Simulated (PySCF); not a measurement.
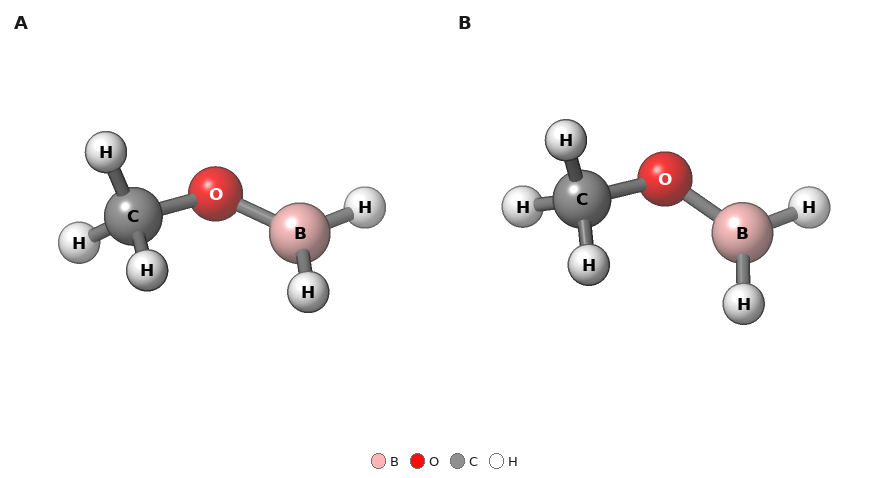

Atoms fade into the background with distance from the viewer. The geometry was computed by an optimisation with PBE0-D3(BJ)/def2-SVP. No frequency run is at hand to confirm it as a minimum.

**Can A be turned into B by a rotation alone?**

Yes. They are the same structure, CH5BO (BOC), seen from two directions. With point group Cs it is achiral, so its mirror image would be the same too.

The PBE0-D3(BJ)/def2-SVP geometry optimisation behind this (8 atoms in its input) took 4.5 s (wall time) on one thread (processor not recorded).
